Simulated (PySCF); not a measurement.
# C₅H₁₁NO₂: runs on many settings, part 2 of 2

PySCF 2.14.0. Atoms count from 0. Earlier steps stand in the parts before.

## 4. Shielding tensors: PBE0/pcSseg-0 in benzene

The job: settings as JSON, then the geometry in Å.

```
{"job": {"kind": "nmr", "xc": "PBE0", "basis": "pcSseg-0", "solvent": "benzene", "pop": false}, "charge": 0, "multiplicity": 1}
C     -2.885641    -0.829435     0.117608
C     -2.132354     0.201129    -0.716278
N     -0.712902     0.160178    -0.454240
C     -0.035567     1.172312     0.107042
O     -0.514373     2.248996     0.396704
C      1.444575     0.871679     0.346799
O      1.769546    -0.451415    -0.010575
C      3.126872    -0.754815     0.196459
H     -2.538793    -1.834814    -0.112839
H     -2.730753    -0.641281     1.176847
H     -3.949686    -0.772304    -0.094284
H     -2.306993     0.020806    -1.782779
H     -2.464008     1.211915    -0.468287
H     -0.213542    -0.700954    -0.618856
H      1.659428     1.055949     1.410233
H      2.035135     1.592639    -0.239066
H      3.774249    -0.104392    -0.403414
H      3.400103    -0.647603     1.252864
H      3.264901    -1.789341    -0.111400
```

With the program's defaults for keys left out, this is: GIAO PBE0/pcSseg-0 NMR shielding, non-relativistic, IEF-PCM benzene.

Output:

```text
coarse grid: 15488 points
cycle   1  E = -400.8711632094  dE =  1.097e+00  |g| = 8.727e-01  |ddm| = 4.180e+00
cycle   2  E = -400.4527973118  dE =  4.184e-01  |g| = 1.713e+00  |ddm| = 3.405e+00
cycle   3  E = -401.0133119609  dE = -5.605e-01  |g| = 2.137e-01  |ddm| = 2.527e+00
cycle   4  E = -401.0218315463  dE = -8.520e-03  |g| = 7.245e-02  |ddm| = 2.961e-01
cycle   5  E = -401.0227585923  dE = -9.270e-04  |g| = 1.490e-02  |ddm| = 7.140e-02
cycle   6  E = -401.0228108928  dE = -5.230e-05  |g| = 3.014e-03  |ddm| = 1.576e-02
cycle   7  E = -401.0228127037  dE = -1.811e-06  |g| = 9.977e-04  |ddm| = 4.073e-03
final grid: 148544 points
cycle   8  E = -400.9589309529  dE = -2.319e-05  |g| = 8.002e-03  |ddm| = 2.348e-02
cycle   9  E = -400.9589152308  dE =  1.572e-05  |g| = 1.218e-02  |ddm| = 1.950e-02
cycle  10  E = -400.9589437603  dE = -2.853e-05  |g| = 2.055e-03  |ddm| = 1.370e-02
cycle  11  E = -400.9589445766  dE = -8.163e-07  |g| = 2.535e-04  |ddm| = 2.292e-03
cycle  12  E = -400.9589445868  dE = -1.026e-08  |g| = 9.104e-05  |ddm| = 3.313e-04
cycle  13  E = -400.9589445885  dE = -1.654e-09  |g| = 2.140e-05  |ddm| = 1.247e-04
cycle  14  E = -400.9589445886  dE = -1.006e-10  |g| = 3.287e-06  |ddm| = 2.759e-05
converged SCF energy = -400.9589445886

GIAO shielding tensors (ppm)
atom      isotropic    diamagn.    paramagn.     s11        s22        s33       span
  0 C      176.277     246.005     -69.728    158.376    174.882    195.572     37.196
  1 C      161.064     237.888     -76.823    128.527    170.418    184.249     55.722
  2 N      139.523     337.132    -197.610     20.297    189.991    208.280    187.983
  3 C       17.503     245.045    -227.542    -74.043     28.295     98.258    172.301
  4 O      -50.345     394.643    -444.989   -367.476   -184.751    401.192    768.668
  5 C      114.696     244.495    -129.799     86.937     95.180    161.972     75.035
  6 O      344.413     400.374     -55.961    308.879    351.624    372.735     63.857
  7 C      131.839     241.298    -109.460     99.455    104.457    191.604     92.148
  8 H       31.901      28.740       3.160     27.615     30.616     37.472      9.856
  9 H       31.981      28.466       3.515     28.014     30.570     37.357      9.343
 10 H       32.143      29.446       2.697     27.511     29.163     39.755     12.244
 11 H       30.371      29.619       0.752     24.069     29.533     37.511     13.442
 12 H       28.914      30.535      -1.621     23.304     30.246     33.193      9.888
 13 H       27.838      35.456      -7.618     19.214     29.221     35.078     15.864
 14 H       29.168      30.175      -1.007     25.692     28.745     33.067      7.375
 15 H       29.082      30.430      -1.349     25.494     28.707     33.044      7.551
 16 H       29.589      27.454       2.136     25.605     27.058     36.106     10.501
 17 H       29.586      27.403       2.182     25.608     27.081     36.068     10.460
 18 H       28.872      27.705       1.167     24.141     26.559     35.916     11.776
```

Wall time 11 s (1 thread of Arm Neoverse V1, shared host); peak memory 0.62 GiB.

Key values: σ C3 17.5, C5 114.7, C7 131.8, C1 161.1, H13 27.84, H14 29.12 ppm (means over like atoms).

## 5. Shielding tensors: HSE06/pcSseg-1

Same as in step 4 but for these lines:

```diff
@@ -1,2 +1,2 @@
-{"job": {"kind": "nmr", "xc": "PBE0", "basis": "pcSseg-0", "solvent": "benzene", "pop": false}, "charge": 0, "multiplicity": 1}
+{"job": {"kind": "nmr", "xc": "HSE06", "basis": "pcSseg-1", "pop": true, "grid": 1, "scf": {"conv": 1e-11}}, "charge": 0, "multiplicity": 1}
 C     -2.885641    -0.829435     0.117608
```

With the program's defaults for keys left out, this is: GIAO HSE06/pcSseg-1 NMR shielding, non-relativistic, gas phase.

Output:

```text
final grid: 68576 points
cycle   1  E = -401.7129962920  dE =  1.083e+00  |g| = 9.594e-01  |ddm| = 3.704e+00
cycle   2  E = -401.1167820893  dE =  5.962e-01  |g| = 1.965e+00  |ddm| = 2.579e+00
cycle   3  E = -401.8699217080  dE = -7.531e-01  |g| = 3.118e-01  |ddm| = 2.042e+00
cycle   4  E = -401.8882926907  dE = -1.837e-02  |g| = 1.162e-01  |ddm| = 3.312e-01
cycle   5  E = -401.8906076715  dE = -2.315e-03  |g| = 3.214e-02  |ddm| = 9.121e-02
cycle   6  E = -401.8908310102  dE = -2.233e-04  |g| = 6.105e-03  |ddm| = 2.750e-02
cycle   7  E = -401.8908384030  dE = -7.393e-06  |g| = 1.330e-03  |ddm| = 4.614e-03
cycle   8  E = -401.8908388075  dE = -4.045e-07  |g| = 4.381e-04  |ddm| = 1.529e-03
cycle   9  E = -401.8908388505  dE = -4.300e-08  |g| = 6.544e-05  |ddm| = 3.920e-04
cycle  10  E = -401.8908388513  dE = -8.089e-10  |g| = 2.725e-05  |ddm| = 8.517e-05
cycle  11  E = -401.8908388515  dE = -1.261e-10  |g| = 1.073e-05  |ddm| = 2.514e-05
cycle  12  E = -401.8908388515  dE = -1.933e-11  |g| = 2.697e-06  |ddm| = 9.457e-06
cycle  13  E = -401.8908388515  dE = -2.615e-12  |g| = 1.238e-06  |ddm| = 2.856e-06
converged SCF energy = -401.8908388515

GIAO shielding tensors (ppm)
atom      isotropic    diamagn.    paramagn.     s11        s22        s33       span
  0 C      167.492     246.840     -79.347    150.175    166.238    186.064     35.888
  1 C      151.445     243.517     -92.071    121.691    161.524    171.121     49.430
  2 N      130.669     333.128    -202.459     19.742    173.332    198.933    179.191
  3 C       18.588     248.073    -229.485    -69.989     33.634     92.120    162.109
  4 O      -35.102     400.987    -436.089   -314.319   -163.507    372.520    686.839
  5 C      109.386     248.477    -139.091     82.133     89.559    156.466     74.333
  6 O      323.134     403.999     -80.865    284.794    326.047    358.562     73.768
  7 C      125.205     240.971    -115.767     94.757     97.623    183.235     88.478
  8 H       30.689      30.393       0.297     26.745     29.316     36.007      9.262
  9 H       30.650      30.426       0.223     26.916     29.120     35.912      8.996
 10 H       30.666      27.071       3.595     26.262     27.642     38.095     11.833
 11 H       29.014      29.489      -0.476     22.928     28.304     35.809     12.881
 12 H       27.273      30.369      -3.096     22.425     28.251     31.144      8.719
 13 H       25.789      38.721     -12.932     17.806     26.433     33.128     15.321
 14 H       27.951      30.891      -2.941     24.788     27.222     31.843      7.055
 15 H       27.922      30.130      -2.207     24.690     27.268     31.809      7.119
 16 H       28.316      27.313       1.004     24.672     25.744     34.533      9.861
 17 H       28.305      27.741       0.565     24.656     25.769     34.490      9.834
 18 H       27.794      28.554      -0.760     23.580     25.596     34.206     10.627
```

Run time: 50 s. Hardware: 1 thread of Arm Neoverse V1, shared host; peak memory 1.1 GiB.

This run: δ C3 167.6, C5 76.8, C7 61.0, C1 34.8, H13 5.93, H14 3.78 ppm (means over like atoms).

## 6. Nuclear shieldings: PBE0/ANO-RCC-VDZP

Same as in step 5 but for these lines:

```diff
@@ -1,2 +1,2 @@
-{"job": {"kind": "nmr", "xc": "HSE06", "basis": "pcSseg-1", "pop": true, "grid": 1, "scf": {"conv": 1e-11}}, "charge": 0, "multiplicity": 1}
+{"job": {"kind": "nmr", "xc": "PBE0", "basis": "ANO-RCC-VDZP", "pop": false, "scf": {"aux": "def2-universal-jkfit", "level_shift": 0.3}}, "charge": 0, "multiplicity": 1}
 C     -2.885641    -0.829435     0.117608
```

Level: GIAO PBE0/ANO-RCC-VDZP NMR shielding, non-relativistic, gas phase.

Output:

```text
final grid: 148544 points
cycle   1  E = -401.7970899003  dE =  1.180e+00  |g| = 1.009e+00  |ddm| = 5.869e+00
cycle   2  E = -401.8042369140  dE = -7.147e-03  |g| = 1.115e+00  |ddm| = 1.619e+00
cycle   3  E = -402.0058166182  dE = -2.016e-01  |g| = 2.955e-01  |ddm| = 5.361e-01
cycle   4  E = -402.0220354506  dE = -1.622e-02  |g| = 7.898e-02  |ddm| = 1.920e-01
cycle   5  E = -402.0234611380  dE = -1.426e-03  |g| = 1.252e-02  |ddm| = 8.618e-02
cycle   6  E = -402.0235129195  dE = -5.178e-05  |g| = 6.515e-03  |ddm| = 2.427e-02
cycle   7  E = -402.0235238591  dE = -1.094e-05  |g| = 2.649e-03  |ddm| = 9.899e-03
cycle   8  E = -402.0235258032  dE = -1.944e-06  |g| = 7.470e-04  |ddm| = 4.355e-03
cycle   9  E = -402.0235260613  dE = -2.581e-07  |g| = 2.547e-04  |ddm| = 1.915e-03
cycle  10  E = -402.0235261105  dE = -4.919e-08  |g| = 1.031e-04  |ddm| = 9.109e-04
cycle  11  E = -402.0235261210  dE = -1.054e-08  |g| = 5.309e-05  |ddm| = 4.540e-04
cycle  12  E = -402.0235261235  dE = -2.505e-09  |g| = 2.766e-05  |ddm| = 2.163e-04
cycle  13  E = -402.0235261242  dE = -6.248e-10  |g| = 1.185e-05  |ddm| = 1.097e-04
level shift removed, Fock matrix diagonalised once more
converged SCF energy = -402.0235261242

GIAO shielding tensors (ppm)
atom      isotropic    diamagn.    paramagn.     s11        s22        s33       span
  0 C      172.635     239.420     -66.786    154.962    172.010    190.932     35.970
  1 C      156.733     238.250     -81.517    128.488    165.856    175.855     47.366
  2 N      133.912     316.844    -182.932     26.992    176.450    198.295    171.303
  3 C       25.579     249.993    -224.413    -57.738     35.852     98.623    156.361
  4 O       -7.941     400.314    -408.255   -287.075   -121.606    384.859    671.934
  5 C      114.820     244.052    -129.231     84.671     95.992    163.798     79.127
  6 O      319.789     396.896     -77.107    287.474    326.840    345.053     57.579
  7 C      131.684     236.319    -104.634    103.192    103.628    188.234     85.042
  8 H       30.861      30.286       0.575     26.970     29.544     36.067      9.097
  9 H       30.803      30.416       0.387     27.115     29.340     35.954      8.839
 10 H       30.722      26.612       4.109     26.381     27.882     37.902     11.521
 11 H       29.081      29.381      -0.300     23.098     28.513     35.630     12.532
 12 H       27.202      30.059      -2.857     22.307     28.401     30.899      8.592
 13 H       25.423      37.339     -11.917     17.728     25.862     32.678     14.949
 14 H       28.025      31.973      -3.949     24.933     27.477     31.664      6.732
 15 H       27.999      31.119      -3.120     24.802     27.570     31.626      6.824
 16 H       28.479      28.115       0.364     25.093     25.959     34.385      9.292
 17 H       28.469      28.575      -0.106     25.075     26.001     34.332      9.257
 18 H       27.931      29.450      -1.519     23.883     25.907     34.004     10.121
```

It took 52 s on 1 thread of Arm Neoverse V1, shared host; peak memory 0.78 GiB.

In short: δ C3 164.8, C5 75.6, C7 58.7, C1 33.7, H13 6.34, H14 3.75 ppm (means over like atoms).

## 7. Side by side: NMR shifts

Isotropic shieldings (ppm) of some atoms, chosen among heavy atoms and hydrogens apart, means over like atoms, with basis size and wall time:

```csv
run,C3,C5,H13,H11,N2,O4,O6,functions,time
B97-2/6-31G,46.0,128.2,27.11,29.47,150.3,-15.5,319.1,94,25 s
PBE0/pcSseg-0 in benzene,17.5,114.7,27.84,29.64,139.5,-50.3,344.4,94,11 s
HSE06/pcSseg-1,18.6,109.4,25.79,28.14,130.7,-35.1,323.1,191,50 s
PBE0/ANO-RCC-VDZP,25.6,114.8,25.42,28.14,133.9,-7.9,319.8,167,52 s
```

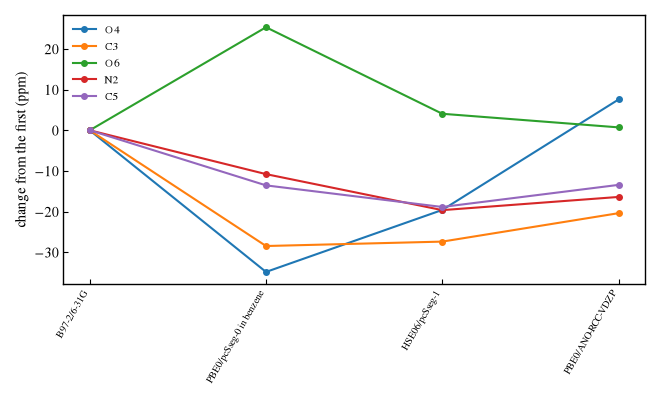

How five of the tabulated atoms move from run to run.

## 8. Outcome

This closing draws on all 2 parts.

| quantity | value |
| --- | --- |
| ¹³C shifts against TMS (B97-2/6-31G) | 154.8, 72.6, 57.5, 33.2, 18.7 ppm |
| ¹H shifts against TMS (B97-2/6-31G, means over atoms taken as alike) | 6.07, 3.94, 3.71, 3.65, 1.23 ppm |
| ¹⁵N shifts against NH3 (B97-2/6-31G) | 110.7 ppm |
| ¹⁷O shifts against H2O (B97-2/6-31G) | 333.8, -0.7 ppm |
| largest coupling of the table (PBE0/6-31G*) | ¹J(C,H) C5–H14, 158.1 Hz |
| range of the shielding of O4 | -50.3 to -7.9 ppm |

Single values in the summary come from the first run of each kind that ended normally (B97-2/6-31G; PBE0/6-31G*), which need not be the best level. At B97-2/6-31G: The widest tensor belongs to O4: span 691 ppm, with a paramagnetic part of -408 ppm. Of the pairs tabulated at PBE0/6-31G*, C5–H14 (mean over like pairs) couples most strongly (158.1 Hz; Fermi contact 157.0 Hz). Couplings across rotatable bonds belong to this one conformer; where others are populated, the observed values are averages. Across the 4 runs the shielding of O4 moves most, between -50.3 (PBE0/pcSseg-0 in benzene) and -7.9 ppm (PBE0/ANO-RCC-VDZP). Couplings from bases without tight functions are rough.
